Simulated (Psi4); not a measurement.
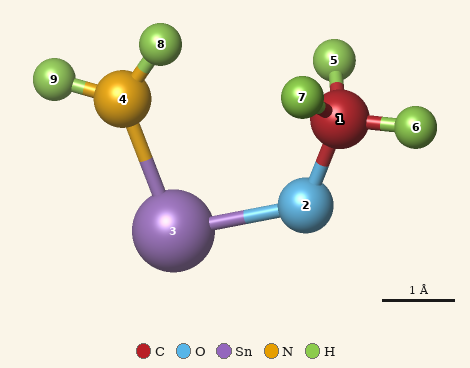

Fig. 1: The structure as given in the input (ball-and-stick view, seen at a tilt; atoms are numbered from 1 in the order of the input). Sticks mark near contacts. Bond lengths as drawn: C–H 1.10 Å, C–O 1.40 Å, H–N 1.01 Å, N–Sn 2.02 Å and O–Sn 1.98 Å.

**Single-point calculation, with input and output: CH₅NOSn**

- system: CH₅NOSn, SMILES C[O][Sn][NH2]
- method: TPSSh/def2-SVP, RKS, core potentials def2 (Psi4 1.11)

The geometry comes from this level: PBE0-D4/def2-TZVP.

Log
```
Psi4 1.11 release

   => Loading Basis Set <=

    Name: DEF2-SVP
    Role: ORBITAL
    Keyword: BASIS

    !!!  WARNING: ECP capability is in beta. Please check occupations closely.  !!!

         ---------------------------------------------------------
                                   SCF
                              RKS Reference
                        1 Threads,   1525 MiB Core
         ---------------------------------------------------------

  ==> Geometry <==

    Molecular point group: c1
    Full point group: C1

    Geometry (in Angstrom), charge = 0, multiplicity = 1:

       Center              X                  Y                   Z               Mass
    ------------   -----------------  -----------------  -----------------  -----------------
         C           -0.619699107945     2.012205789847    -1.386755383107    12.000000000000
         O            0.340900892055     1.453905789847    -0.539455383107    15.994914619570
         SN           0.252400892055    -0.333494210153     0.317544616893   119.902201630000
         N           -1.534699107945    -0.855494210153    -0.464555383107    14.003074004430
         H           -0.773599107945     1.415705789847    -2.297555383107     1.007825032230
         H           -0.287899107945     3.008405789847    -1.698955383107     1.007825032230
         H           -1.596099107945     2.129305789847    -0.894955383107     1.007825032230
         H           -2.094099107945    -0.285994210153    -1.081255383107     1.007825032230
         H           -1.984799107945    -1.738194210153    -0.277855383107     1.007825032230

  Running in c1 symmetry.

  Rotational constants: A =      0.23215  B =      0.10176  C =      0.07170 [cm^-1]
  Rotational constants: A =   6959.66938  B =   3050.67721  C =   2149.64398 [MHz]
  Nuclear repulsion =  196.137045423832916

  Charge       = 0
  Multiplicity = 1
  Electrons    = 48
  Nalpha       = 24
  Nbeta        = 24

  ==> Algorithm <==

  SCF Algorithm Type is DF.
  DIIS enabled.
  MOM disabled.
  Fractional occupation disabled.
  Guess Type is MODHUCKEL.
  Energy threshold   = 1.00e-06
  Density threshold  = 1.00e-06
  Integral threshold = 1.00e-12

  ==> Primary Basis <==

  Basis Set: DEF2-SVP
    Blend: DEF2-SVP
    Number of shells: 43
    Number of basis functions: 93
    Number of Cartesian functions: 98
    Spherical Harmonics?: true
    Max angular momentum: 2

  Core potential: DEF2-SVP
    Number of shells: 4
    Number of ECP primitives: 18
    Number of ECP core electrons: 28
    Max angular momentum: 3

  ==> DFT Potential <==

   => LibXC <=

    Version 7.1.2

   => Composite Functional: TPSSH <=

    TPSSh Hyb-GGA Exchange-Correlation Functional

    Deriv               =              1
    GGA                 =           TRUE
    Meta                =           TRUE

    Exchange Hybrid     =           TRUE
    MP2 Hybrid          =          FALSE

   => Exchange Functionals <=

    0.9000   Tao, Perdew, Staroverov & Scuseria

   => Exact (HF) Exchange <=

    0.1000               HF

   => Correlation Functionals <=

    1.0000   Tao, Perdew, Staroverov & Scuseria

   => LibXC Density Thresholds  <==

    XC_HYB_MGGA_XC_TPSSH:  1.00E-15

   => Molecular Quadrature <=

    Radial Scheme          =       TREUTLER
    Pruning Scheme         =           NONE
    Nuclear Scheme         =       TREUTLER

    Blocking Scheme        =         OCTREE
    BS radius alpha        =              1
    Pruning alpha          =              1
    Radial Points          =             75
    Spherical Points       =            302
    Total Points           =         193537
    Total Blocks           =           1494
    Max Points             =            256
    Max Functions          =             92
    Weights Tolerance      =       1.00E-15

   => Loading Basis Set <=

    Name: (DEF2-SVP AUX)
    Role: JKFIT
    Keyword: DF_BASIS_SCF

  ==> Integral Setup <==

  DFHelper Memory: AOs need 0.039 GiB; user supplied 0.085 GiB.
  SCF_SUBTYPE=INCORE selected. In-core MEM_DF algorithm will be used.
  Using in-core AOs.

  ==> MemDFJK: Density-Fitted J/K Matrices <==

    J tasked:                   Yes
    K tasked:                   Yes
    wK tasked:                   No
    Memory [MiB]:                86
    Algorithm:                 Core
    Schwarz Cutoff:           1E-12
    Mask sparsity (%):       0.8556
    Fitting Condition:        1E-10

   => Auxiliary Basis Set <=

  Basis Set: (DEF2-SVP AUX)
    Blend: DEF2-UNIVERSAL-JKFIT
    Number of shells: 151
    Number of basis functions: 537
    Number of Cartesian functions: 684
    Spherical Harmonics?: true
    Max angular momentum: 5

  Cached 100.0% of DFT collocation blocks in 1.033 [GiB].

  Minimum eigenvalue in the overlap matrix is 1.1389617349E-02.
  Reciprocal condition number of the overlap matrix is 2.1429987836E-03.
    Using symmetric orthogonalization.

  ==> Pre-Iterations <==

   -------------------------------------------------------
    Irrep   Nso     Nmo     Nalpha   Nbeta   Ndocc  Nsocc
   -------------------------------------------------------
     A         93      93      24      24      24       0
   -------------------------------------------------------
    Total      93      93      24      24      24       0
   -------------------------------------------------------

  ==> Iterations <==

                           Total Energy        Delta E     RMS |[F,P]|

   @DF-RKS iter   1:  -377.91860233863201   -3.77919e+02   3.66707e-02 DIIS/ADIIS
   @DF-RKS iter   2:  -378.51925771241781   -6.00655e-01   3.65739e-02 DIIS/ADIIS
   @DF-RKS iter   3:  -381.75132055696372   -3.23206e+00   2.61891e-02 DIIS/ADIIS
   @DF-RKS iter   4:  -383.37162586171689   -1.62031e+00   1.98791e-02 DIIS/ADIIS
   @DF-RKS iter   5:  -384.90009875856663   -1.52847e+00   8.15181e-03 DIIS/ADIIS
   @DF-RKS iter   6:  -385.11951423062817   -2.19415e-01   4.56731e-03 DIIS/ADIIS
   @DF-RKS iter   7:  -385.19937481392850   -7.98606e-02   1.44981e-03 DIIS/ADIIS
   @DF-RKS iter   8:  -385.20702166239562   -7.64685e-03   2.71616e-04 DIIS/ADIIS
   @DF-RKS iter   9:  -385.20747950489783   -4.57843e-04   5.27362e-05 DIIS
   @DF-RKS iter  10:  -385.20748935601216   -9.85111e-06   1.21739e-05 DIIS
   @DF-RKS iter  11:  -385.20749008691678   -7.30905e-07   1.76957e-06 DIIS
   @DF-RKS iter  12:  -385.20749010386447   -1.69477e-08   4.43679e-07 DIIS
  Energy and wave function converged.

  ==> Post-Iterations <==

   Electrons on quadrature grid:
      Ntotal   =   47.9999643408 ; deviation = -3.566e-05

    Orbital Energies [Eh]
    ---------------------

    Doubly Occupied:

       1A    -19.027713     2A    -14.239161     3A    -10.158521
       4A     -5.004953     5A     -3.362650     6A     -3.358522
       7A     -3.353663     8A     -0.984681     9A     -0.970141
      10A     -0.966544    11A     -0.962372    12A     -0.959397
      13A     -0.911385    14A     -0.786210    15A     -0.626997
      16A     -0.471598    17A     -0.455043    18A     -0.410379
      19A     -0.398942    20A     -0.388865    21A     -0.257987
      22A     -0.250513    23A     -0.237057    24A     -0.228756

    Virtual:

      25A     -0.061895    26A      0.001357    27A      0.032298
      28A      0.089046    29A      0.110118    30A      0.137010
      31A      0.143620    32A      0.155611    33A      0.180721
      34A      0.211033    35A      0.244591    36A      0.283472
      37A      0.288693    38A      0.358061    39A      0.381356
      40A      0.385760    41A      0.470069    42A      0.491194
      43A      0.506218    44A      0.553262    45A      0.615247
      46A      0.644986    47A      0.660500    48A      0.666922
      49A      0.677864    50A      0.708384    51A      0.803035
      52A      0.805059    53A      0.904982    54A      0.947316
      55A      1.010184    56A      1.036213    57A      1.039123
      58A      1.192020    59A      1.288690    60A      1.303284
      61A      1.494282    62A      1.547776    63A      1.556794
      64A      1.600140    65A      1.733092    66A      1.758892
      67A      1.801892    68A      1.816734    69A      1.871851
      70A      1.881309    71A      1.912757    72A      2.140089
      73A      2.162537    74A      2.260102    75A      2.342255
      76A      2.361913    77A      2.464939    78A      2.597922
      79A      2.661745    80A      2.681913    81A      2.691342
      82A      2.743364    83A      2.862189    84A      2.942526
      85A      3.080164    86A      3.084704    87A      3.149475
      88A      3.368393    89A      3.383198    90A     14.415608
      91A     14.985428    92A     15.324595    93A     51.919182

    Final Occupation by Irrep:
              A
    DOCC [    24 ]
    NA   [    24 ]
    NB   [    24 ]

  @DF-RKS Final Energy:  -385.20749010386447

   => Energetics <=

    Nuclear Repulsion Energy =            196.1370454238329160
    One-Electron Energy =                -999.9139895248623588
    Two-Electron Energy =                 455.5065042791022165
    DFT Exchange-Correlation Energy =     -36.9370502819372319
    Empirical Dispersion Energy =           0.0000000000000000
    VV10 Nonlocal Energy =                  0.0000000000000000
    Total Energy =                       -385.2074901038644725

Computation Completed

Properties will be evaluated at   0.000000,   0.000000,   0.000000 [a0]

Properties computed using the SCF density matrix

 Multipole Moments:

 ------------------------------------------------------------------------------------
     Multipole            Electronic (a.u.)      Nuclear  (a.u.)        Total (a.u.)
 ------------------------------------------------------------------------------------

 L = 1.  Multiply by 2.5417464519 to convert [e a0] to [Debye]
 Dipole X            :         23.7491046          -24.4106453           -0.6615407
 Dipole Y            :        -28.6850182           28.1727512           -0.5122670
 Dipole Z            :         28.5083036          -28.6343744           -0.1260709
 Magnitude           :                                                    0.8461368

 ------------------------------------------------------------------------------------

	total time  =         10 seconds =       0.17 minutes

    Psi4 run time: 0:00:09.82
```

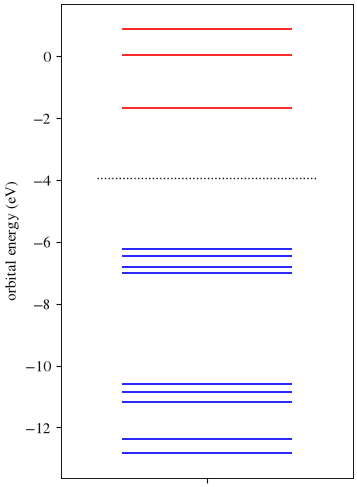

Fig. 2: Orbital energies near the frontier; the dotted line parts filled from empty levels, and levels within 0.02 eV of each other stand side by side. Highest filled −6.22 eV, lowest empty −1.68 eV, 4.54 eV apart.

This output came from the following input.

The input (input.in)
```
memory 1600 MB

molecule {
  0 1
  C      0.312100     1.250800    -0.463800
  O      1.272700     0.692500     0.383500
  Sn     1.184200    -1.094900     1.240500
  N     -0.602900    -1.616900     0.458400
  H      0.158200     0.654300    -1.374600
  H      0.643900     2.247000    -0.776000
  H     -0.664300     1.367900     0.028000
  H     -1.162300    -1.047400    -0.158300
  H     -1.053000    -2.499600     0.645100
  units angstrom
  symmetry c1
}

set {
  basis     def2-SVP
  reference rks
  scf_type  df
  guess     modhuckel
}

E, wfn = energy("tpssh", return_wfn=True)
```

Command:
```bash
psi4 -n 1 input.in input.out
```

Results in brief

```json
{"quantity": "outcome", "value": "converged"}
{"quantity": "total energy", "value": "−385.207490 hartree"}
{"quantity": "basis functions", "value": "93"}
{"quantity": "HOMO", "value": "−6.22 eV"}
{"quantity": "LUMO", "value": "−1.68 eV"}
{"quantity": "dipole moment", "value": "2.15 D"}
{"quantity": "hardware", "value": "1 thread of Intel Xeon (Granite Rapids), 16 GiB of memory available, shared host"}
{"quantity": "wall time", "value": "11 s"}
{"quantity": "peak memory", "value": "1.3 GiB"}
```
